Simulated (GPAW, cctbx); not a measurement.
# How the cutoff changes the density of MgPd₃

MgPd₃, cubic, space group Pm3̄m (No. 221), a = 3.969 Å. Three structure factors of the conventional cell, by PBE in GPAW, with cutoffs from 250 eV to 750 eV on a 6 × 6 × 6 mesh. The geometry is the one relaxed with PBE.

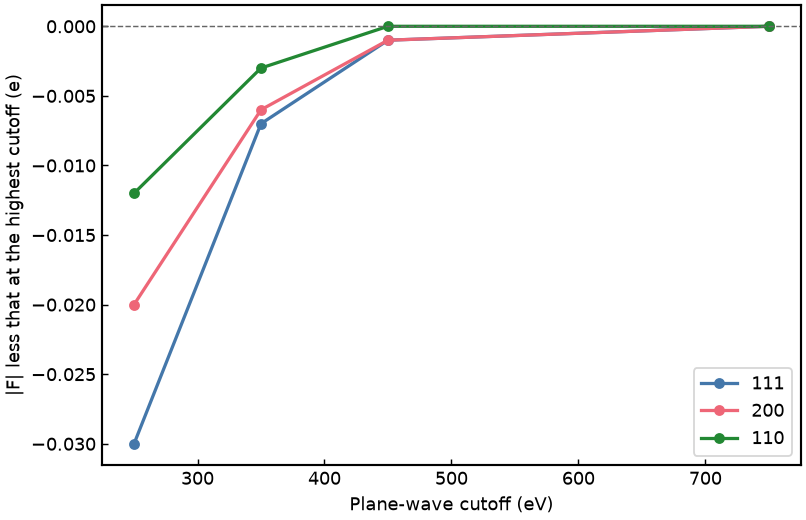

At 250 eV the worst of the three is off by 0.030 e from the last run. From 450 eV on, all three stay within 0.005 e of it. Bonding changes these structure factors by 0.82, 0.61 and 0.19 e.

Unless a measurement is named, the values are calculated.

What the underlying runs cost (MgPd3), on shared hosts:

| program | run | level | atoms | k-mesh | cutoff | hardware | runs | wall time |
| --- | --- | --- | --- | --- | --- | --- | --- | --- |
| GPAW | SCF and density | PBE | 4 | 6×6×6 | 450 eV | 4 MPI ranks of Arm Neoverse N1 | 1 | 16 s |
| cctbx | structure factors | – | – | – | – | 1 thread of Arm Neoverse N1 | 3 | 0.38 to 0.41 s each |
| GPAW | SCF and density | PBE | 4 | 6×6×6 | 250 eV | 4 MPI ranks of Arm Neoverse N1 | 1 | 10 s |
| GPAW | SCF and density | PBE | 4 | 6×6×6 | 350 eV | 4 MPI ranks of Arm Neoverse N1 | 1 | 15 s |
| GPAW | SCF and density | PBE | 4 | 6×6×6 | 750 eV | 4 MPI ranks of Arm Neoverse N1 | 1 | 33 s |

Each time is that of one step. Some steps read the files of earlier runs, which need not all be listed here.
